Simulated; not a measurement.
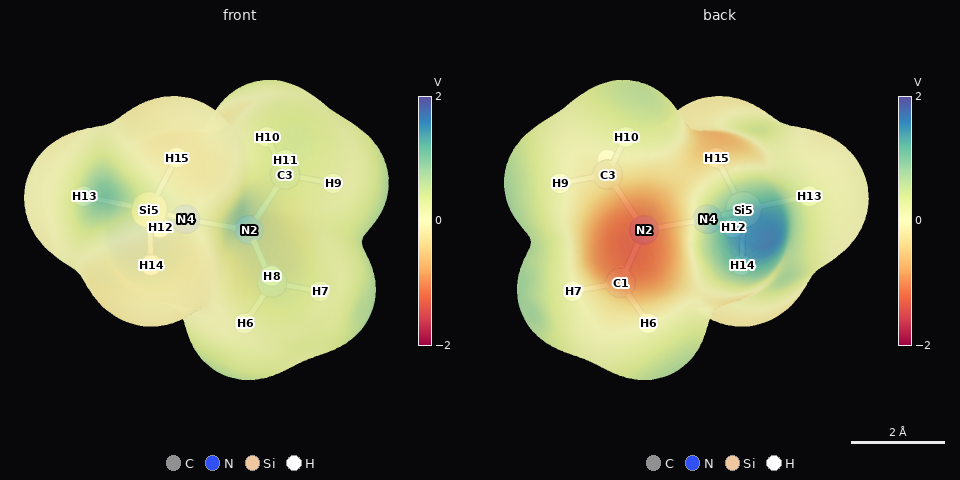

Figure 1: C$_{2}$H$_{10}$N$_{2}$Si (SMILES CN(C)N[SiH3]). The molecular electrostatic potential painted on the density surface at 0.002 e/bohr³, seen from the front and from behind; the colour scale runs from red (negative) to blue (positive).

Geometry: PBE0-D4/def2-TZVP.

Method: RKS PBE0-D4/def2-TZVPP.

```xyz
15

C    -0.7210   -1.2867    0.6390
N     0.1674   -0.8507   -0.4147
C     1.5369   -0.7359    0.0374
N    -0.2721    0.3378   -1.0258
Si   -0.6613    1.8370   -0.2633
H    -1.7304   -1.3986    0.2415
H    -0.3844   -2.2555    1.0145
H    -0.7597   -0.5881    1.4938
H     1.8712   -1.7061    0.4119
H     2.1698   -0.4477   -0.8018
H     1.6681    0.0053    0.8438
H    -0.5562    0.1791   -1.9782
H    -0.9808    2.7517   -1.3886
H    -1.8296    1.7896    0.6635
H     0.4820    2.3690    0.5269
```

Q: Which sites attract a positive test charge, and which a negative one?

A: A positive charge is drawn to the negative regions and a negative charge to the positive ones. The most negative region (about −1.3 V) lies over N2, the most positive (about +1.6 V) over H12. N2 is a likely acceptor of a hydrogen bond.

Timing: a run of the PBE0-D4/def2-TZVPP single point behind this (15 atoms in its input) needed 3.5 s (wall time) on 4 threads of Arm Neoverse V2. Command: `dft run in.yaml --threads 4 --pin off --events-out ev --progress --plain --max-ram 10444MiB`. The host was shared with other jobs. The program was a development build.
